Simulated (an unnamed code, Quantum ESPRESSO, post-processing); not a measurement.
# LiCl(001): dielectric constant from slabs in a field, part 5 of 7

Wanted: electronic and ionic screening from finite-field slabs, the first being LiCl(001), 5 layers.

Quantum ESPRESSO 7.5; plane-wave DFT, PBEsol, GBRV ultrasoft pseudopotentials; geometry by the unnamed code with PAW datasets.

So far. Step 7 (Clamped-ion dielectric constant from the field inside …): ε = 0.1000 / 0.0333 = 3.00. Step 8 (Relaxing the ions, 5 layers: ions relaxed in a field of …): The relaxation lowers the energy by 2 meV an atom.

## (10) Relaxation with pw.x, 5 layers: ions relaxed in a field of 0.1 V/Å

Then it is relaxed in the field: cations and anions move against each other.

File n5.r1.in:

```
&control
  prefix = 'n5.r1'
  outdir = './out'
  pseudo_dir = './pseudo'
  nstep = 30
  forc_conv_thr = 5e-05
  calculation = 'relax'
  tefield = .true.
  dipfield = .true.
  etot_conv_thr = 1e-07
/
&system
  ibrav = 0
  nat = 10
  ntyp = 2
  ecutwfc = 40
  ecutrho = 200
  occupations = 'fixed'
  edir = 3
  emaxpos = 0.97
  eopreg = 0.04
  eamp = 0.00194469
/
&electrons
  conv_thr = 1e-10
  mixing_beta = 0.5
  electron_maxstep = 120
/
&ions
/
ATOMIC_SPECIES
  Li  6.9400  li_pbesol_v1.4.uspp.F.UPF
  Cl  35.4500  cl_pbesol_v1.4.uspp.F.UPF
CELL_PARAMETERS angstrom
  3.64159992310000 0.00000000000000 0.00000000000000
  0.00000000000000 3.64159992310000 0.00000000000000
  0.00000000000000 0.00000000000000 26.30000000000000
ATOMIC_POSITIONS crystal
  Li  0.000000000000 0.000000000000 0.309494161019
  Cl  0.500000000000 0.500000000000 0.302332766169
  Li  0.500000000000 0.500000000000 0.399846372472
  Cl  -0.000000000000 0.000000000000 0.402359854742
  Li  -0.000000000000 0.000000000000 0.499999999836
  Cl  0.500000000000 0.500000000000 0.499999998092
  Li  0.500000000000 0.500000000000 0.600153628356
  Cl  -0.000000000000 0.000000000000 0.597640145242
  Li  0.000000000000 0.000000000000 0.690505840486
  Cl  0.500000000000 0.500000000000 0.697667233587
K_POINTS automatic
  6 6 1 0 0 0
```

Started as:

```console
OMP_NUM_THREADS=1 mpirun -n 8 pw.x -nk 2 -in n5.r1.in > n5.r1.out
```

Numbers of over 12 decimals in the logs are rounded to 6 here.

Output:

```text
[banner, memory and clock lines left out]
Program PWSCF v.7.5 starts
[citation notice left out]

[...]
bravais-lattice index     =            0
     lattice parameter (alat)  =       6.8816  a.u.
     unit-cell volume          =    2353.6225 (a.u.)^3
     number of atoms/cell      =           10
     number of atomic types    =            2
     number of electrons       =        50.00
     number of Kohn-Sham states=           25
     kinetic-energy cutoff     =      40.0000  Ry
     charge density cutoff     =     200.0000  Ry
     scf convergence threshold =      1.0E-10
     mixing beta               =       0.5000
     number of iterations used =            8  plain     mixing
     energy convergence thresh.=      1.0E-07
     force convergence thresh. =      5.0E-05
     Exchange-correlation= SLA  PW   PSX  PSC
                           (   1   4  10   8   0   0   0)
     nstep                     =           30

[...]
PseudoPot. # 1 for Li read from file:
     ./pseudo/li_pbesol_v1.4.uspp.F.UPF
     Pseudo is Ultrasoft, Zval =  3.0
     Generated by new atomic code, or converted to UPF format
     Using radial grid of  751 points,  5 beta functions with:
                l(1) =   0
                l(2) =   0
                l(3) =   0
                l(4) =   1
                l(5) =   1
     Q(r) pseudized with 10 coefficients,  rinner =    1.150   1.150   1.150

     PseudoPot. # 2 for Cl read from file:
     ./pseudo/cl_pbesol_v1.4.uspp.F.UPF
     Pseudo is Ultrasoft + core correction, Zval =  7.0
     Generated by new atomic code, or converted to UPF format
     Using radial grid of  909 points,  6 beta functions with:
                l(1) =   0
                l(2) =   0
                l(3) =   1
                l(4) =   1
                l(5) =   2
                l(6) =   2
     Q(r) pseudized with  8 coefficients,  rinner =    1.300   1.300   1.300
                                                       1.300   1.300

     atomic species   valence    mass     pseudopotential
     Li                3.00     6.94000     Li( 1.00)
     Cl                7.00    35.45000     Cl( 1.00)

     No symmetry found

[...]
number of k points=    20
[...]
Dense  grid:   112371 G-vectors     FFT dimensions: (  32,  32, 225)

     Smooth grid:    80329 G-vectors     FFT dimensions: (  27,  27, 216)

     Initial potential from superposition of free atoms

     starting charge      47.7459, renormalised to      50.0000

     negative rho (up, down):  8.212E-02 0.000E+00

     Adding external electric field

     Computed dipole along edir(3) :
        Dipole               -0.0000 Ry au,         -0.0000 Debye
        Dipole field         -0.0000 Ry au,

        E field amplitude [Ha a.u.]:  1.9447E-03
        Potential amp.        0.1856 Ry
        Total length         47.7118 bohr

     Starting wfcs are   45 randomized atomic wfcs

     Self-consistent Calculation

     iteration #  1     ecut=    40.00 Ry     beta= 0.50
     Davidson diagonalization with overlap
     ethr =  1.00E-02,  avg # of iterations =  1.0

     Threshold (ethr) on eigenvalues was too large:
     Diagonalizing with lowered threshold

     Davidson diagonalization with overlap
     ethr =  1.96E-04,  avg # of iterations =  3.0

     negative rho (up, down):  7.857E-02 0.000E+00

     Adding external electric field

     Computed dipole along edir(3) :
        Dipole                0.1771 Ry au,          0.4502 Debye
        Dipole field          0.0009 Ry au,

        E field amplitude [Ha a.u.]:  1.9447E-03
        Potential amp.        0.0953 Ry
        Total length         47.7118 bohr

     total energy              =    -239.19201872 Ry
     estimated scf accuracy    <       0.11342003 Ry

     iteration #  2     ecut=    40.00 Ry     beta= 0.50
[...]
negative rho (up, down):  7.621E-02 0.000E+00

[...]
Dipole                0.1421 Ry au,          0.3612 Debye
[...]
E field amplitude [Ha a.u.]:  1.9447E-03
[...]
total energy              =    -239.18907433 Ry
     estimated scf accuracy    <       0.01837946 Ry

     iteration #  3     ecut=    40.00 Ry     beta= 0.50
[...]
negative rho (up, down):  7.602E-02 0.000E+00

[...]
Dipole                0.1157 Ry au,          0.2942 Debye
[...]
E field amplitude [Ha a.u.]:  1.9447E-03
[...]
total energy              =    -239.19277432 Ry
     estimated scf accuracy    <       0.00088240 Ry

     iteration #  4     ecut=    40.00 Ry     beta= 0.50
[...]
negative rho (up, down):  7.598E-02 0.000E+00

[...]
Dipole                0.1245 Ry au,          0.3164 Debye
[...]
E field amplitude [Ha a.u.]:  1.9447E-03
[...]
total energy              =    -239.19327879 Ry
     estimated scf accuracy    <       0.00010153 Ry

     iteration #  5     ecut=    40.00 Ry     beta= 0.50
[...]
negative rho (up, down):  7.585E-02 0.000E+00

[...]
Dipole                0.1211 Ry au,          0.3077 Debye
[...]
E field amplitude [Ha a.u.]:  1.9447E-03
[...]
total energy              =    -239.19335159 Ry
     estimated scf accuracy    <       0.00002925 Ry

     iteration #  6     ecut=    40.00 Ry     beta= 0.50
[...]
negative rho (up, down):  7.575E-02 0.000E+00

[...]
Dipole                0.1241 Ry au,          0.3155 Debye
[...]
E field amplitude [Ha a.u.]:  1.9447E-03
[...]
total energy              =    -239.19336491 Ry
     estimated scf accuracy    <       0.00000366 Ry

[...]
iteration # 10     ecut=    40.00 Ry     beta= 0.50
[...]
negative rho (up, down):  7.568E-02 0.000E+00

[...]
total energy              =    -239.19336661 Ry
     estimated scf accuracy    <          2.9E-09 Ry

     iteration # 13     ecut=    40.00 Ry     beta= 0.50
[...]
negative rho (up, down):  7.568E-02 0.000E+00

[...]
Dipole                0.1228 Ry au,          0.3122 Debye
[...]
E field amplitude [Ha a.u.]:  1.9447E-03
[...]
End of self-consistent calculation

          k = 0.0000 0.0000 0.0000 (  9997 PWs)   bands (ev):

   -45.9966 -45.8126 -45.6889 -45.6762 -45.6350 -16.2066 -15.9956 -15.6728
   -15.5214 -15.2714  -5.5765  -4.9946  -4.0831  -3.9226  -3.9226  -3.6671
    -3.6671  -3.4507  -3.2935  -3.2935  -3.0617  -3.0617  -2.9881  -2.8261
    -2.8261

          k = 0.0000 0.1667 0.0000 ( 10016 PWs)   bands (ev):

   -45.9964 -45.8123 -45.6886 -45.6760 -45.6347 -16.1301 -15.9317 -15.6321
   -15.5063 -15.2448  -5.4421  -5.0273  -4.5079  -4.2580  -3.8760  -3.8058
    -3.7878  -3.5662  -3.4776  -3.3698  -3.2230  -3.0753  -3.0227  -2.9335
    -2.7921

[...]
highest occupied level (ev):    -2.6932

!    total energy              =    -239.19336661 Ry
     estimated scf accuracy    <          8.7E-11 Ry

     The total energy is the sum of the following terms:
     one-electron contribution =   -1525.32165501 Ry
     hartree contribution      =     766.10851146 Ry
     xc contribution           =     -63.58850329 Ry
     ewald contribution        =     583.60867739 Ry
     electric field correction =      -0.00039716 Ry

     convergence has been achieved in  13 iterations

     negative rho (up, down):  7.568E-02 0.000E+00

     Forces acting on atoms (cartesian axes, Ry/au):

     atom    1 type  1   force =    -0.00000008    0.00000014    0.00234159
     atom    2 type  2   force =    -0.00000005   -0.00000002    0.00265365
     atom    3 type  1   force =     0.00000003   -0.00000002    0.00144356
     atom    4 type  2   force =    -0.00000008   -0.00000002   -0.00127575
     atom    5 type  1   force =     0.00000001   -0.00000017    0.00152856
     atom    6 type  2   force =    -0.00000013   -0.00000007   -0.00152700
     atom    7 type  1   force =    -0.00000004    0.00000016    0.00162575
     atom    8 type  2   force =    -0.00000003   -0.00000000   -0.00177508
     atom    9 type  1   force =     0.00000028    0.00000013    0.00044178
     atom   10 type  2   force =     0.00000010   -0.00000012   -0.00545707

     Total force =     0.007528     Total SCF correction =     0.000033

     BFGS Geometry Optimization
     Energy error            =      5.7E-05 Ry
     Gradient error          =      5.5E-03 Ry/Bohr

     number of scf cycles    =   1
     number of bfgs steps    =   0

     energy             new  =    -239.1933666127 Ry

     new trust radius        =       0.0054570734 bohr
     new conv_thr            =            1.0E-10 Ry

ATOMIC_POSITIONS (crystal)
Li              -0.0000000112        0.0000000205        0.3095412757
Cl               0.4999999930        0.4999999965        0.3023861598
Li               0.5000000045        0.4999999969        0.3998754181
Cl              -0.0000000123       -0.0000000030        0.4023341856
Li               0.0000000008       -0.0000000254        0.5000307557
Cl               0.4999999810        0.4999999903        0.4999692736
Li               0.4999999945        0.5000000227        0.6001863398
Cl              -0.0000000048       -0.0000000001        0.5976044293
Li               0.0000000402        0.0000000192        0.6905147294
Cl               0.5000000143        0.4999999824        0.6975574329

[...]
NEW-OLD atomic charge density approx. for the potential

     negative rho (up, down):  7.579E-02 0.000E+00

     Adding external electric field

     Computed dipole along edir(3) :
        Dipole                0.1261 Ry au,          0.3206 Debye
        Dipole field          0.0007 Ry au,

        E field amplitude [Ha a.u.]:  1.9447E-03
        Potential amp.        0.1213 Ry
        Total length         47.7118 bohr

[...]
!    total energy              =    -239.19342134 Ry
[...]
Total force =     0.007006     Total SCF correction =     0.000034
[...]
number of bfgs steps    =   1
[...]
energy             new  =    -239.1934213366 Ry
[...]
WARNING: bfgs curvature condition failed, Theta= 0.861
     new trust radius        =       0.0060027808 bohr
[...]
!    total energy              =    -239.19347656 Ry
[...]
Total force =     0.006462     Total SCF correction =     0.000034
[...]
number of bfgs steps    =   2
[...]
energy             new  =    -239.1934765642 Ry
[...]
new trust radius        =       0.0090041712 bohr
[...]
!    total energy              =    -239.19355073 Ry
[...]
Total force =     0.005750     Total SCF correction =     0.000012
[...]
number of bfgs steps    =   3
[...]
energy             new  =    -239.1935507331 Ry
[...]
new trust radius        =       0.0135062568 bohr
[...]
!    total energy              =    -239.19364525 Ry
[...]
Total force =     0.004870     Total SCF correction =     0.000019
[...]
number of bfgs steps    =   4
[...]
energy             new  =    -239.1936452523 Ry
[...]
new trust radius        =       0.0202593851 bohr
[...]
!    total energy              =    -239.19375434 Ry
[...]
Total force =     0.004111     Total SCF correction =     0.000016
[...]
number of bfgs steps    =   5
[...]
energy             new  =    -239.1937543441 Ry
[...]
new trust radius        =       0.0303890777 bohr
[...]
!    total energy              =    -239.19484543 Ry
[...]
Total force =     0.001007     Total SCF correction =     0.000011
[...]
number of bfgs steps    =  21
[...]
energy             new  =    -239.1948454318 Ry
[...]
new trust radius        =       0.0078612686 bohr
[...]
Self-consistent Calculation

     iteration #  1     ecut=    40.00 Ry     beta= 0.50
     Davidson diagonalization with overlap
     ethr =  1.00E-06,  avg # of iterations =  3.0

     Threshold (ethr) on eigenvalues was too large:
     Diagonalizing with lowered threshold

     Davidson diagonalization with overlap
     ethr =  9.50E-09,  avg # of iterations =  6.1

     negative rho (up, down):  7.667E-02 0.000E+00

     Adding external electric field

     Computed dipole along edir(3) :
        Dipole                0.1637 Ry au,          0.4162 Debye
        Dipole field          0.0009 Ry au,

        E field amplitude [Ha a.u.]:  1.9447E-03
        Potential amp.        0.1021 Ry
        Total length         47.7118 bohr

     total energy              =    -239.19484929 Ry
     estimated scf accuracy    <       0.00000751 Ry

[...]
iteration #  9     ecut=    40.00 Ry     beta= 0.50
[...]
negative rho (up, down):  7.667E-02 0.000E+00

[...]
Dipole                0.1642 Ry au,          0.4173 Debye
[...]
E field amplitude [Ha a.u.]:  1.9447E-03
[...]
```

Read from the output:

```
free energy                    : -3254.4118 eV
dipole along the normal        : 0.08538 e·Å
valence top, on the run's zero : -2.824 eV
```

Against the field-free geometry the cations move by +0.0057 Å and the anions by -0.0057 Å along the field, on average.

## (11) Potential by pp.x, 5 layers

File n5.r1.pot.in:

```
&inputpp
  prefix = 'n5.r1'
  outdir = './out'
  filplot = 'n5.r1.pot.dat'
  plot_num = 11
/
```

Started as:

```console
OMP_NUM_THREADS=1 mpirun -n 8 pp.x -in n5.r1.pot.in > n5.r1.pot.out
```

Read from the output:

```
slope of the potential above                                          : 0.1000 eV/Å
upper vacuum line continued to the top atoms, over the valence top    : 6.940 eV
slope of the potential below                                          : 0.09997 eV/Å
lower vacuum line continued to the bottom atoms, over the valence top : 7.093 eV
```

The slope in the vacuum is 0.100 eV/Å for an applied 0.10 V/Å, as it should be.

## (12) Relaxed-ion response of the slab in a field, 5 layers

Read from the output:

| Item | Value |
| --- | --- |
| polarisability a cell | 12.29 Å³ |
| sheet polarisability 4πα/A | 11.65 Å |
| change of slope inside | 0.01718 eV/Å |
| dielectric constant | 5.821 |

Running mean over one layer period, set to zero at the slab's centre. Table of change of the potential energy, second field less first by z:

| z (Å) | change of the potential energy, second field less first (eV) |
| --- | --- |
| 0 | -0.148 |
| 2 | -0.531 |
| 4 | -0.331 |
| 6 | -0.146 |
| 8 | -0.0499 |
| 10 | -0.0296 |
| 12 | -0.0208 |
| 14 | 0.0129 |
| 16 | 0.0298 |
| 18 | 0.0441 |
| 20 | 0.131 |
| 22 | 0.304 |
| 24 | 0.504 |
| 26 | -0.00766 |

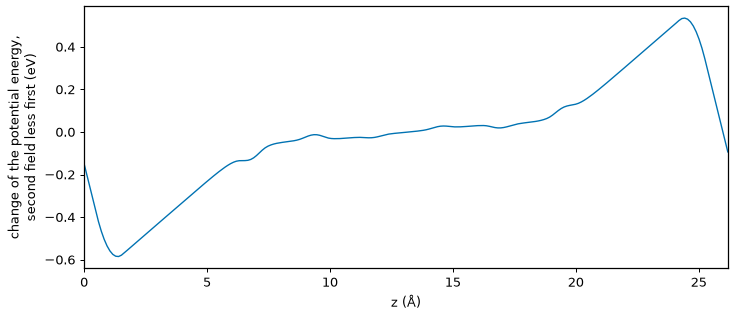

Change of the potential energy, second field less first against z.

With free ions the inner slope is small and wavy, so this ratio hangs on the window of the fit and is not taken as the result.

ε = 0.1000 / 0.0172 = 5.82.

## (13) Geometry from the unnamed code, 9 layers

Level of this step: plane-wave DFT, PBE, unnamed-code PAW (unnamed code).

System of this step: LiCl(001), 9 layers. The cell holds 18 atoms: 9 Li and 9 Cl. Cell: a = 3.642 Å, b = 3.642 Å, c = 36.600 Å, α = 90.0°, β = 90.0°, γ = 90.0°. It derives from LiCl. Vacuum lies along c.

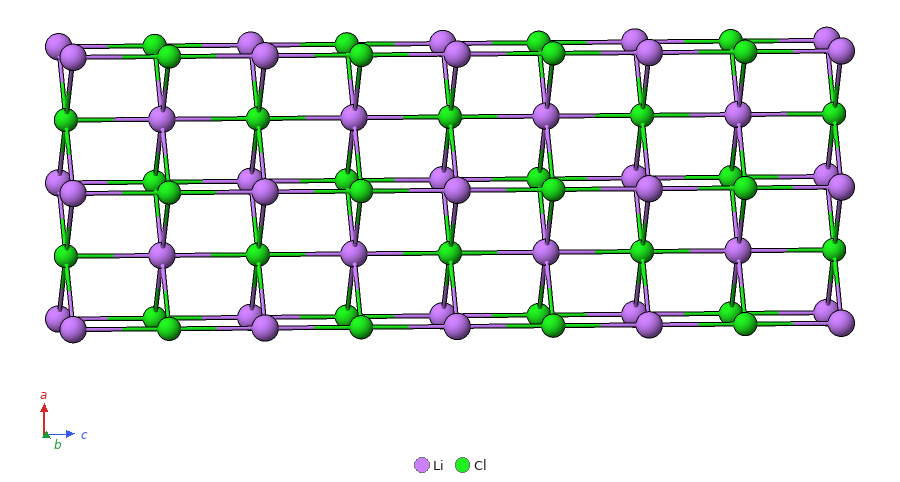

The cell of this step (lithium purple, chlorine green). 2×1×1 cells are drawn. Some periodic images of atoms are drawn too.

File input.yaml:

```yaml
crystal:
  lattice:
    - [3.6415999231, 0.0, 0.0]
    - [0.0, 3.6415999231, 0.0]
    - [0.0, 0.0, 36.6]
  atoms:
    - { symbol: Li, position: [0.0, 0.0, 0.218579235] }
    - { symbol: Cl, position: [0.5, 0.5, 0.218579235] }
    - { symbol: Li, position: [0.5, 0.5, 0.2889344262] }
    - { symbol: Cl, position: [0.0, 0.0, 0.2889344262] }
    - { symbol: Li, position: [0.0, 0.0, 0.3592896175] }
    - { symbol: Cl, position: [0.5, 0.5, 0.3592896175] }
    - { symbol: Li, position: [0.5, 0.5, 0.4296448087] }
    - { symbol: Cl, position: [0.0, 0.0, 0.4296448087] }
    - { symbol: Li, position: [0.0, 0.0, 0.5] }
    - { symbol: Cl, position: [0.5, 0.5, 0.5] }
    - { symbol: Li, position: [0.5, 0.5, 0.5703551913] }
    - { symbol: Cl, position: [0.0, 0.0, 0.5703551913] }
    - { symbol: Li, position: [0.0, 0.0, 0.6407103825] }
    - { symbol: Cl, position: [0.5, 0.5, 0.6407103825] }
    - { symbol: Li, position: [0.5, 0.5, 0.7110655738] }
    - { symbol: Cl, position: [0.0, 0.0, 0.7110655738] }
    - { symbol: Li, position: [0.0, 0.0, 0.781420765] }
    - { symbol: Cl, position: [0.5, 0.5, 0.781420765] }
kpoints:
  mp_grid: { grid: [6, 6, 1] }
hamiltonian:
  xc: pbe
scf:
  occupations: { method: fixed }
  convergence: { dr2_threshold: 1.0e-09 }
efield:
  axis: 3
  dipole_correction: true
  ramp_position: 0.97
  ramp_width: 0.04
relax:
  f_tol: 0.003
output:
  write_potential: true
  write_density: true
  volumetric_format: npy
```

Started as:

```console
dft run input.yaml --threads 8 --pin off --max-ram 16384MiB --backend cpu --events-out ev --progress --plain --runs-dir out
```

Output:

```text
[...]
Crystal: 18 atoms, lattice volume = 485.362 Å³
Basis set: ecut = 420 eV, 9427 PW (Γ), exchange–correlation on 50×50×500 points (8 copies of the dense FFT grid, shifted against one another)
Bands: 63, of which v1, the nominal top of the filled ones, is band 45 counted from 1 (44 counted from 0)
Symmetry: 8 space group operations
k-points: 10 of 36
[...]
- { symbol: Li, position: [0.500000, 0.500000, 0.570530] }
    - { symbol: Cl, position: [0, 0.0, 0.570349] }
    - { symbol: Li, position: [0, 0.0, 0.640239] }
    - { symbol: Cl, position: [0.500000, 0.500000, 0.640837] }
    - { symbol: Li, position: [0.500000, 0.500000, 0.712914] }
    - { symbol: Cl, position: [0, 0.0, 0.710905] }
    - { symbol: Li, position: [0, 0.0, 0.777634] }
    - { symbol: Cl, position: [0.500000, 0.500000, 0.782848] }
[key lines of the parts left out:]
SCF converged after 6 iterations
Free energy (F): -11590.300909 eV
Fermi energy:    -1.590559 eV
Dipole field:    D = 0.000000 V/Å  (p = 0.000001 e·Å, saw-weighted, corrected)
Work function:   Φ+ = 7.1014 eV   Φ− = 7.1014 eV
```

Wall time 15 s (8 threads); peak memory 1.4 GiB; 1.9 min of CPU time.

Step by step:

| step | energy less that of the first step (eV) | largest force component (eV/Å) |
| --- | --- | --- |
| 1 | 0.0000 | 0.3198 |
| 2 | -0.0258 | 0.2490 |
| 3 | -0.0613 | 0.0255 |
| 4 | -0.0624 | 0.0138 |
| 5 | -0.0626 | 0.0013 |

Forces are held to the 8 operations that the run works with; a distortion that breaks them can't arise in this run.

The atoms that moved most (Å):

| atom | dx | dy | dz | length |
| --- | --- | --- | --- | --- |
| Li1 | 0.000 | 0.000 | 0.139 | 0.139 |
| Li17 | 0.000 | 0.000 | -0.139 | 0.139 |
| Li15 | 0.000 | 0.000 | 0.068 | 0.068 |
| Li3 | 0.000 | 0.000 | -0.068 | 0.068 |
| Cl2 | 0.000 | 0.000 | -0.052 | 0.052 |
| Cl18 | 0.000 | 0.000 | 0.052 | 0.052 |
| Li5 | 0.000 | 0.000 | 0.017 | 0.017 |
| Li13 | 0.000 | 0.000 | -0.017 | 0.017 |

The relaxation lowers the energy by 3 meV an atom.

Read from the output:

```
free energy                                                     : -11590.3009 eV
gap by band count                                               : 5.905 eV
dipole along the normal                                         : 5.26e-7 e·Å
valence top, on the run's zero                                  : -1.591 eV
vacuum level at the upper face over the valence top of the mesh : 7.101 eV
vacuum level at the lower face over the valence top of the mesh : 7.101 eV
```

[end of part 5 of 7]

[Logs are printed without paths, hosts, clocks, repeated set-up lines and the standing remarks that a program may print on its own settings, such as how far it seeks lower states.]

[Hosts, paths, dates, database ids (printed as entryN), source tags and the programs' standing remarks are cut or masked in the printed files.]

[Maps of the electrostatic potential energy from the unnamed code leave out the sawtooth potential of an applied field or a dipole correction, so their vacuum need not be flat; planar profiles and work functions include it.]
